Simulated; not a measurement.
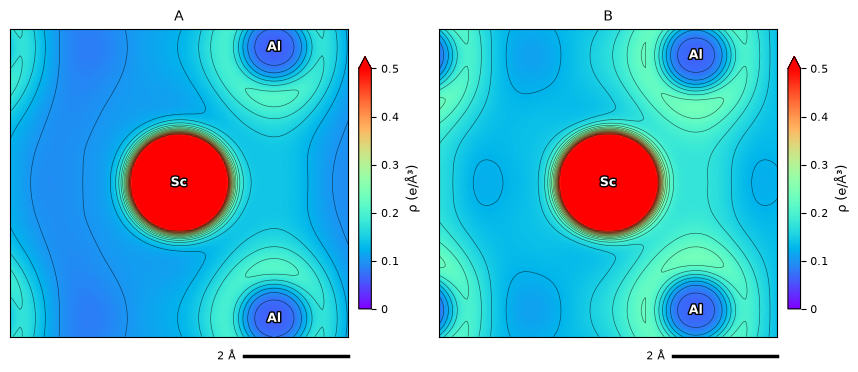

Sc5Al. The valence electron density of two cells that differ in size and shape, on the (010) plane of each (indices in the axes of the calculation cell), at one length scale and on one colour scale; one has 20.1 and the other 25.1 Å³ an atom.

Space group P-62m; a structure generated by program, which may or may not match a known phase.

All numbers below come from DFT PBE, scalar-relativistic, plane waves, PAW.

The density is the valence pseudo-density of a PAW calculation; it isn't the true density close to the nuclei.

The larger cell:

```
CELL_PARAMETERS angstrom
5.78619 0.00000 0.00000
-2.89309 5.01098 0.00000
0.00000 0.00000 5.20212
ATOMIC_POSITIONS crystal
Sc 0.00000 0.68527 0.00000
Sc 0.68527 0.00000 0.00000
Sc 0.31473 0.31473 0.00000
Sc 0.33333 0.66667 0.50000
Sc 0.66667 0.33333 0.50000
Al 0.00000 0.00000 0.50000
```

The smaller cell: a = 5.338 Å, b = 5.338 Å, c = 4.890 Å, α = 90.00°, β = 90.00°, γ = 120.00°.

Which is the denser cell? Describe the effect of the change.

Answer. Panel B is the smaller cell, by 20 % in volume. From the larger cell to the smaller, the shortest Sc–Al contact goes from 3.18 to 2.97 Å, and the density at its midpoint from 0.14 to 0.18 e/Å³; the pressure goes from −4.8 to 9 GPa.

Of two timed runs behind this (PBE fixed-volume relaxation; inputs of 6 atoms), the shorter needed 14 s of wall time and the longer 16 s, on 4 threads of Intel Xeon 6975P-C (Granite Rapids). Launch command: `dft run input.yaml --threads 4 --pin off --max-ram 8192MiB --backend cpu --events-out ev --progress --plain --runs-dir out`. The hosts were shared with other jobs. The program was a development build.
